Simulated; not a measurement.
# Run report: RuBSe, single-point calculation

The run: single-point calculation of RuBSe (P4/nmm, 6 atoms in the cell). Method and program: DFT, LDA, plane waves, PAW, no spin polarisation.

The structure is a generated one, with these elements put on the sites of a known structure type; it need not be a known phase. Figures and captions count atoms from 1; the log counts them from 0 in places.

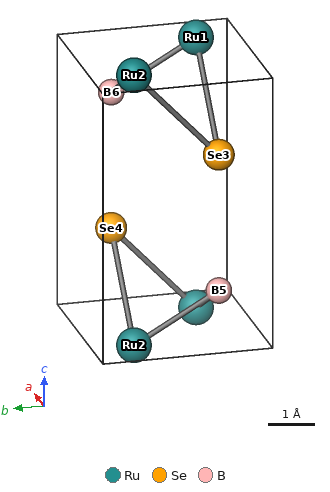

Fig. 1: The structure (ball-and-stick view of the cell of the calculation, seen at an oblique angle; atoms are numbered from 1 in the order of the input).

## Input
```yaml
crystal:
  lattice:
    - [3.861776, 0.0, 0.0]
    - [0.0, 3.861776, 0.0]
    - [0.0, 0.0, 6.33803]
  atoms:
    - { symbol: Ru, position: [0.75, 0.25, 0.0] }
    - { symbol: Ru, position: [0.25, 0.75, 0.0] }
    - { symbol: Se, position: [0.25, 0.25, 0.676] }
    - { symbol: Se, position: [0.75, 0.75, 0.324] }
    - { symbol: B, position: [0.25, 0.25, 0.173] }
    - { symbol: B, position: [0.75, 0.75, 0.827] }
  symmetry: { tolerance: 0.0003 }
kpoints:
  mp_grid: { grid: [5, 5, 3], shift: [0, 0, 0] }
magnetization:
  spin_polarized: false
scf:
  occupations: { method: gaussian, width: 0.3 }
hamiltonian:
  pseudopotentials: { kind: paw }
  xc: lda
basis:
  ecutwfc: 420
output:
  forces: true
  stress: true
  eigenvalues: true
  write_density: true
  write_potential: true
  elf: true
  volumetric_format: npy
```

Machine: 1 thread of Arm Neoverse V2, 24 GiB of memory available, shared host.

Launch command:
```bash
dft run input.yaml --threads 1 --pin off --max-ram 2560MiB --backend cpu --events-out ev --progress --plain --runs-dir out
```

## What the program printed
```
Engine: dft, aarch64-unknown-linux-gnu
Pseudopotentials: kind: paw
Pseudopotential: Ru, paw, valence charge 16, recommended cutoff 420 eV (normal), Ru.paw
Pseudopotential: Se, paw, valence charge 16, recommended cutoff 420 eV (normal), Se.paw
Pseudopotential: B, paw, valence charge 3, recommended cutoff 420 eV (normal), B.paw
Functional definition: SPW92
  exchange = slater_x
  correlation = pw_c
Crystal: 6 atoms, lattice volume = 94.521 Å³
Basis set: ecut = 420 eV, 1861 PW (Γ)
Bands: 42, of which v1, the nominal top of the filled ones, is band 35 counted from 1 (34 counted from 0)
Symmetry: 16 space group operations
Space group: P4/nmm (ITA 129), of the structure as read, at distance tolerance 1.4e-3 Å
k-points: 12 of 75
Non-local potential: Ru, projectors of the file, l = 0: 3, l = 1: 2, l = 2: 2, l = 3: 1
Non-local potential: Se, projectors of the file, l = 0: 2, l = 1: 2, l = 2: 3, l = 3: 1
Non-local potential: B, projectors of the file, l = 0: 2, l = 1: 2, l = 2: 1
PAW form: soft (Blöchl's): semilocal exchange-correlation on the pseudo side does not see the compensation charge
PAW frozen core: Ru, regenerated for the run's functional, and the local potential with it (the file was generated under x = pbe(κ = 0.804, μ = 0.2195149727645171), c = pbe(β = 0.06672455060314922))
PAW frozen core: Se, regenerated for the run's functional, and the local potential with it (the file was generated under x = pbe(κ = 0.804, μ = 0.2195149727645171), c = pbe(β = 0.06672455060314922))
PAW frozen core: B, regenerated for the run's functional, and the local potential with it (the file was generated under x = pbe(κ = 0.804, μ = 0.2195149727645171), c = pbe(β = 0.06672455060314922))
PAW one-centre angular grid: Ru, 590 points (default); XC on 64 Gauss nodes
PAW one-centre angular grid: Se, 590 points (default); XC on 64 Gauss nodes
PAW one-centre angular grid: B, 110 points (default); XC on 64 Gauss nodes
Initial density: superposition of atomic densities (neutral atoms: chi_scale 0, normalization atom), corrected by the library's trained network
Initial wavefunctions: pseudopotential atomic-orbital guess
Functional: x = slater, c = lda
SCF iter   1: F=—  HF=-22579.168226 eV  |F-HF|=—  |Δ(HF+E_count)|=         —  Δρ=9.56e-3  dr2=8.09e-2  ethr=1.77e-3  ⟨swp⟩=5.1  Hψ=1665  notcnv=0
preconditioner: auto → Kerker (q_TF=auto, 2.595 Å⁻¹)  [metal: Δε(μ)=0.076 eV  Ē_g=6.836 eV  σ=0.300 eV  W_gap=0.14  n_scr=36 (ndim 8)  ℏωp=22.3 eV  f_vac=0.001  D(μ)=4.77/eV (n_scr^D=38)]
SCF iter   2: F=—  HF=-22579.153354 eV  |F-HF|=—  |Δ(HF+E_count)|=   1.49e-2  Δρ=4.90e-3  dr2=2.57e-2  ethr=1.16e-4  ⟨swp⟩=1.2  Hψ=602  notcnv=0
SCF iter   3: F=—  HF=-22579.146933 eV  |F-HF|=—  |Δ(HF+E_count)|=   6.42e-3  Δρ=7.52e-4  dr2=6.08e-4  ethr=3.67e-5  ⟨swp⟩=2.1  Hψ=615  notcnv=0
SCF iter   4: F=—  HF=-22579.146819 eV  |F-HF|=—  |Δ(HF+E_count)|=   1.14e-4  Δρ=1.92e-4  dr2=6.67e-5  ethr=8.68e-7  ⟨swp⟩=2.9  Hψ=970  notcnv=0
SCF iter   5: F=—  HF=-22579.146811 eV  |F-HF|=—  |Δ(HF+E_count)|=   7.78e-6  Δρ=7.75e-5  dr2=2.28e-5  ethr=9.53e-8  ⟨swp⟩=2.0  Hψ=882  notcnv=0
SCF iter   6: F=—  HF=-22579.146804 eV  |F-HF|=—  |Δ(HF+E_count)|=   6.88e-6  Δρ=3.16e-5  dr2=3.92e-6  ethr=3.25e-8  ⟨swp⟩=2.0  Hψ=853  notcnv=0
SCF iter   7: F=—  HF=-22579.146804 eV  |F-HF|=—  |Δ(HF+E_count)|=   6.75e-7  Δρ=9.37e-6  dr2=2.30e-7  ethr=5.59e-9  ⟨swp⟩=2.0  Hψ=643  notcnv=0
SCF iter   8: F=-22579.146803 eV  HF=-22579.146803 eV  |F-HF|=1.51e-9  |Δ(HF+E_count)|=   2.69e-8  Δρ=3.02e-6  dr2=7.65e-9  ethr=1.43e-10  ⟨swp⟩=8.8  Hψ=3201  notcnv=0
SCF 1 converged in 8 iterations: F = -22579.146803 eV  dr2 = 7.65e-9
  greatest PAW one-centre occupation: 1.000 electrons in one spin orbital (limit 2), on the Se atom at site 3 (counted from 0), in its partial waves of l = 2
SCF converged after 8 iterations
Free energy (F): -22579.146803 eV
Harris-Foulkes:  -22579.146803 eV  (|F-HF|=1.51e-9)
Internal energy: -22578.929006 eV  (E = F + TS)
E sigma→0 (E₀):  -22579.037905 eV
Entropy (-TS):   -0.217798 eV (-36.300 meV/atom)
Fermi energy:    12.433248 eV
--- Per-component energies (eV) ---
  E_band       = -1068.889560
  E_kinetic    = 1348.302229
  E_local      = -8935.077537  (includes V_loc(G=0)·N_el)
  E_nonlocal   = -449.435665
  E_hartree    = 3872.047151
  E_xc         = -643.532072
  E_vxc        = -742.259573  (∫ρ·V_xc dr)
  E_paw        = -10484.582733  (= ΣΔE_a)
  E_vpaw       = -34.509019  (= ΣTr[D̂ρ^β])
  E_aug_tail   = -0.001718  (compensation charges beyond the density's cutoff)
  E_ewald      = -7292.318422
  E_core_change = 5.669763  (= ΣΔE_core)
  E_smearing   = -0.217798  (= −TS)
  E_closure    = -0.000000  (closes the sum)
  Σ components = -22579.146803   (vs F -22579.146803, Δ=0.00e0)
--- Forces (eV/Å), atoms counted from 1 ---
  atom   1  Ru     0.00000000     0.00000000     0.00000000
  atom   2  Ru     0.00000000     0.00000000     0.00000000
  atom   3  Se     0.00000000     0.00000000     0.78716176
  atom   4  Se     0.00000000     0.00000000    -0.78716176
  atom   5  B      0.00000000     0.00000000    -2.61166069
  atom   6  B      0.00000000     0.00000000     2.61166069
  max |Σ_I F_I| component: 4.44e-16 eV/Å
--- Stress (GPa, compression-positive) ---
       -9.579257       0.000000       0.000000
        0.000000      -9.579257       0.000000
        0.000000       0.000000     -23.598709
  P = ⅓ Tr σ = -14.2524 GPa (-142.524 kbar)
--- Band table (eV; the first three rows and the last of 12) ---
  k-point 0: bands = ["-60.1852", "-60.0849", "-36.2687", "-36.2683", "-36.2570", "-36.2570", "-36.2560", "-36.2560", "-36.2193", "-36.2191", "-36.2189", "-36.2183", "-30.5022", "-30.5022", "-30.1857", "-30.0715", "-30.0622", "-30.0622", "-2.0293", "-0.7888", "3.8791", "4.4541", "7.2006", "7.2006", "7.8766", "8.4064", "9.0897", "9.1410", "9.1410", "9.1784", "10.7683", "10.7683", "11.2428", "12.7620", "12.9442", "12.9442", "13.6211", "14.3358", "15.2605", "15.2605", "16.1186", "17.3775"]
  k-point 1: bands = ["-60.1852", "-60.0849", "-36.2687", "-36.2683", "-36.2569", "-36.2569", "-36.2561", "-36.2561", "-36.2194", "-36.2190", "-36.2189", "-36.2183", "-30.5022", "-30.5022", "-30.1857", "-30.0715", "-30.0622", "-30.0622", "-1.8133", "-1.1091", "4.0602", "4.4363", "7.0621", "7.0621", "7.8769", "8.1359", "8.7499", "9.6251", "9.6251", "10.5626", "10.7997", "10.7997", "11.2954", "12.1114", "12.1114", "12.6896", "12.7620", "14.3358", "14.7203", "15.7836", "15.7836", "17.2289"]
  k-point 2: bands = ["-60.1755", "-60.0944", "-36.2687", "-36.2683", "-36.2569", "-36.2569", "-36.2561", "-36.2561", "-36.2192", "-36.2190", "-36.2189", "-36.2184", "-30.4653", "-30.4611", "-30.1746", "-30.1097", "-30.1052", "-30.0820", "-1.8085", "-0.7672", "4.1832", "4.6372", "6.5223", "7.3043", "7.4460", "8.1528", "9.2171", "9.2782", "9.3327", "10.1846", "10.3050", "10.7890", "11.5410", "11.9092", "12.6692", "12.7557", "13.1465", "13.5649", "14.9694", "15.5835", "16.2394", "16.9661"]
  k-point 11: bands = ["-60.1393", "-60.1297", "-36.2684", "-36.2683", "-36.2572", "-36.2571", "-36.2560", "-36.2560", "-36.2188", "-36.2187", "-36.2186", "-36.2186", "-30.5643", "-30.5235", "-30.1326", "-30.1217", "-30.0626", "-30.0194", "-0.8109", "-0.7154", "4.9092", "5.3604", "6.3577", "6.7710", "7.5249", "7.6987", "8.1791", "8.5775", "8.8374", "9.1755", "9.7574", "10.0864", "11.8244", "11.9143", "12.4407", "12.7426", "13.1298", "13.4697", "14.4774", "14.7611", "15.6623", "15.9889"]
```

## File rho_z.tsv
```
# z_ang	rho[e/angstrom^3]
# format = dft-planar-average/11
# lattice	3.861776000	0.000000000	0.000000000
# lattice	0.000000000	3.861776000	0.000000000
# lattice	0.000000000	0.000000000	6.338030000
# sites	6
# site	44	2.896332000	0.965444000	0.000000000
# site	44	0.965444000	2.896332000	0.000000000
# site	34	0.965444000	0.965444000	4.284508280
# site	34	2.896332000	2.896332000	2.053521720
# site	5	0.965444000	0.965444000	1.096479190
# site	5	2.896332000	2.896332000	5.241550810
0.000000	1.914981e0
0.140845	1.839109e0
0.281690	1.615939e0
0.422535	1.283329e0
0.563380	9.304832e-1
0.704226	6.492563e-1
0.845071	4.783055e-1
0.985916	3.952218e-1
1.126761	3.577389e-1
1.267606	3.466885e-1
1.408451	3.694258e-1
1.549296	4.580104e-1
1.690141	6.646112e-1
1.830986	9.961907e-1
1.971832	1.294250e0
2.112677	1.308684e0
2.253522	1.012924e0
2.394367	6.417327e-1
2.535212	3.806028e-1
2.676057	2.418288e-1
2.816902	1.744539e-1
2.957747	1.412360e-1
3.098592	1.254469e-1
3.239438	1.254469e-1
3.380283	1.412360e-1
3.521128	1.744539e-1
3.661973	2.418288e-1
3.802818	3.806028e-1
3.943663	6.417327e-1
4.084508	1.012924e0
4.225353	1.308684e0
4.366198	1.294250e0
4.507044	9.961907e-1
4.647889	6.646112e-1
4.788734	4.580104e-1
4.929579	3.694258e-1
5.070424	3.466885e-1
5.211269	3.577389e-1
5.352114	3.952218e-1
5.492959	4.783055e-1
5.633804	6.492563e-1
5.774650	9.304832e-1
5.915495	1.283329e0
6.056340	1.615939e0
6.197185	1.839109e0
```

## File v_z.tsv
```
# z_ang	v_es[eV]	v_tot[eV]
# format = dft-planar-average/11
# xc	lda
# density_cutoff_ev	1680
# datasets	Ru=:simpson_from_first_knot:soft:shift=-1722341	Se=:simpson_from_first_knot:soft:shift=-2261459	B=:simpson_from_first_knot:soft:shift=-760788
# lattice	3.861776000	0.000000000	0.000000000
# lattice	0.000000000	3.861776000	0.000000000
# lattice	0.000000000	0.000000000	6.338030000
# sites	6
# site	44	2.896332000	0.965444000	0.000000000
# site	44	0.965444000	2.896332000	0.000000000
# site	34	0.965444000	0.965444000	4.284508280
# site	34	2.896332000	2.896332000	2.053521720
# site	5	0.965444000	0.965444000	1.096479190
# site	5	2.896332000	2.896332000	5.241550810
0.000000	-1.192642e1	-2.760877e1
0.140845	-1.093467e1	-2.650125e1
0.281690	-8.171845e0	-2.337924e1
0.422535	-4.316268e0	-1.892822e1
0.563380	-3.145205e-1	-1.417042e1
0.704226	3.045590e0	-1.003240e1
0.845071	5.276790e0	-7.141257e0
0.985916	6.321672e0	-5.618327e0
1.126761	6.597910e0	-5.018594e0
1.267606	6.613620e0	-4.771595e0
1.408451	6.902916e0	-4.310441e0
1.549296	7.672338e0	-3.435784e0
1.690141	8.606141e0	-2.447694e0
1.830986	9.335578e0	-1.648154e0
1.971832	9.826332e0	-1.005877e0
2.112677	1.022643e1	-3.372032e-1
2.253522	1.057583e1	3.970263e-1
2.394367	1.093983e1	1.224122e0
2.535212	1.141076e1	2.172220e0
2.676057	1.212087e1	3.312377e0
2.816902	1.312254e1	4.663889e0
2.957747	1.415249e1	5.946831e0
3.098592	1.473609e1	6.664716e0
3.239438	1.473609e1	6.664716e0
3.380283	1.415249e1	5.946831e0
3.521128	1.312254e1	4.663889e0
3.661973	1.212087e1	3.312377e0
3.802818	1.141076e1	2.172220e0
3.943663	1.093983e1	1.224122e0
4.084508	1.057583e1	3.970263e-1
4.225353	1.022643e1	-3.372032e-1
4.366198	9.826332e0	-1.005877e0
4.507044	9.335578e0	-1.648154e0
4.647889	8.606141e0	-2.447694e0
4.788734	7.672338e0	-3.435784e0
4.929579	6.902916e0	-4.310441e0
5.070424	6.613620e0	-4.771595e0
5.211269	6.597910e0	-5.018594e0
5.352114	6.321672e0	-5.618327e0
5.492959	5.276790e0	-7.141257e0
5.633804	3.045590e0	-1.003240e1
5.774650	-3.145205e-1	-1.417042e1
5.915495	-4.316268e0	-1.892822e1
6.056340	-8.171845e0	-2.337924e1
6.197185	-1.093467e1	-2.650125e1
```

## Results in brief

- outcome: converged
- space group (tolerance 0.01 Å): P4/nmm (129)
- electrons treated: 70
- free energy: −22579.1468 eV
- Fermi energy: 12.433 eV
- pressure: −14.25 GPa
- largest force (length of the vector): 2.612 eV/Å
- wall time: 3.4 s
- peak memory: 0.35 GiB

Settings chosen away from the usual ones: scf.occupations.method set to gaussian (from fermi_dirac); scf.occupations.width set to 0.3. These settings are looser than, or depart from, a standard set-up, so the numbers are not reference values for this system.
